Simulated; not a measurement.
## Single-point calculation, with input and output: GeNHSO₃

- system: GeNHSO₃, SMILES [S+]#[Ge-].O=NOO
- method: B3LYP/def2-SVP, RKS, dispersion D3(BJ)

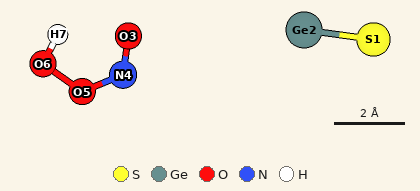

Figure 1. The input geometry (ball-and-stick view, seen at a tilt; atoms are numbered from 1 in the order of the input). Sticks mark near contacts.

The input
```yaml
crystal:
  periodic: [false, false, false]
  atoms:
    - {symbol: S, position_ang: [0.000000, 0.000000, -1.006040]}
    - {symbol: Ge, position_ang: [0.000000, 0.000000, 1.006040]}
    - {symbol: O, position_ang: [2.444340, -0.329850, 5.973790]}
    - {symbol: "N", position_ang: [2.278340, -1.519390, 5.975660]}
    - {symbol: O, position_ang: [2.320740, -2.164100, 7.072010]}
    - {symbol: O, position_ang: [2.569520, -1.454070, 8.295490]}
    - {symbol: H, position_ang: [2.648150, -0.522770, 7.987520]}
basis:
  gaussian:
    orbitals: def2-SVP
hamiltonian:
  xc: {name: B3LYP}
  dispersion: d3bj
```

Machine: 1 thread of Intel Xeon @ 2.50GHz (Skylake/Cascade Lake), 189 GiB of memory available, shared host.

Launch command:
```bash
dft run molecule.yaml --threads 1 --pin off --max-ram 2610MiB --events-out events.jsonl --progress --plain --runs-dir runs
```

Log
```
Functional definition: B3LYP
  name "B3LYP"
  parameter a0 = 0.2
  parameter ax = 0.72
  parameter ac = 0.81
  exchange = (1 - a0 - ax)*slater_x + ax*b88_x + a0*exact_x
  correlation = (1 - ac)*vwn_rpa_c + ac*lyp_c
1061 factors; integrals over basis functions are off by at most 1.4e-3 eV
mean field evaluation 1: about -74975.9412 eV, gradient 5.2e1 eV
mean field evaluation 2: about -74943.7425 eV, gradient 1.3e2 eV
mean field evaluation 4: about -74980.9275 eV, gradient 1.1e1 eV
mean field evaluation 8: about -74981.4139 eV, gradient 1.6e0 eV
mean field evaluation 16: about -74981.4205 eV, gradient 2.7e-4 eV
mean field -74981.42045284 eV, -2755.5163774097 hartree, gradient 6.2e-5 eV, S^2 0.000000; 0 other end points of the search recorded, 0 dependent functions left out
reference -74981.42071356 eV, -2755.5163869911 hartree; 40, 40 occupied and 71, 71 virtual orbitals, 1061 factors
Total energy: -74981.60787996 eV, -2755.5232652291 hartree
```

Results in brief

- outcome: converged
- total energy: −2755.523265 hartree
- SCF energy: −2755.516387 hartree
- dispersion energy: −0.006878 hartree
- basis functions: 111
- SCF solution under orbital rotations: stable
- wall time: 6.6 s
- peak memory: 0.24 GiB
